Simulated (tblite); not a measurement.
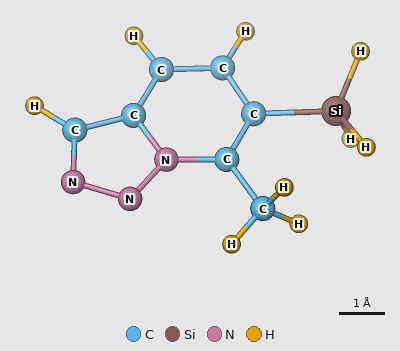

C₇H₉N₃Si, before the relaxation. A ball-and-stick model, seen from a free direction.

Method: GFN2-xTB geometry optimisation, gas phase in tblite.

```xyz
20

C    -1.6393   -1.3827    0.3662
C    -0.4354   -0.5314    0.1237
C    -0.5585    0.8007   -0.1586
Si   -2.2389    1.5751   -0.2803
C     0.5170    1.6284   -0.3793
C     1.7637    1.0495   -0.3052
C     1.9070   -0.2879   -0.0108
C     2.9869   -1.1429    0.1498
N     2.5310   -2.3989    0.4430
N     1.1943   -2.3009    0.4734
N     0.8135   -1.0538    0.2017
H    -2.0993   -1.5106   -0.6485
H    -2.3864   -0.8748    1.0038
H    -1.2884   -2.3414    0.7804
H    -2.5105    2.1805    1.0626
H    -2.3416    2.6003   -1.2975
H    -3.3060    0.5970   -0.5098
H     0.3838    2.6916   -0.6209
H     2.6526    1.6230   -0.4567
H     4.0494   -0.9101    0.0599
```

> What does the optimiser find from here?

Over 100 geometry steps the energy falls by 12.1 kcal/mol. H17 moves most after the best rigid fit: 0.79 Å. By element the largest moves are H 0.79 Å, C 0.14 Å, N 0.13 Å, Si 0.10 Å. Near-neighbour distances that change, for instance: N9–N10 1.341 → 1.287 Å, C3–C5 1.375 → 1.420 Å, C8–N9 1.368 → 1.332 Å, C3–Si4 1.854 → 1.889 Å. Among the angles between lasting bonds that change: C3–Si4–H16 114.0° → 107.8°, C2–C1–H12 104.4° → 110.2°, C3–C5–C6 116.5° → 121.9°. Among other motions, torsion angles change about C3–Si4 by about 35°.

Final geometry:

```xyz
20

C    -1.5699   -1.4136    0.4783
C    -0.4539   -0.4762    0.1661
C    -0.6057    0.8411   -0.1804
Si   -2.3212    1.6230   -0.2936
C     0.5493    1.6169   -0.4656
C     1.8040    1.0898   -0.4071
C     1.9416   -0.2601   -0.0506
C     2.9636   -1.1902    0.1365
N     2.4150   -2.3511    0.4916
N     1.1335   -2.2448    0.5462
N     0.8026   -0.9939    0.2241
H    -2.1108   -1.6701   -0.4320
H    -2.2741   -0.9575    1.1704
H    -1.1637   -2.3252    0.9098
H    -2.9421    1.6181    1.0333
H    -2.1566    2.9966   -0.7690
H    -3.1395    0.8541   -1.2339
H     0.4151    2.6531   -0.7361
H     2.6864    1.6705   -0.6232
H     4.0213   -1.0700    0.0321
```

The end point in the same view:

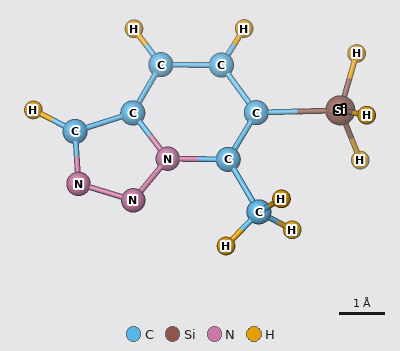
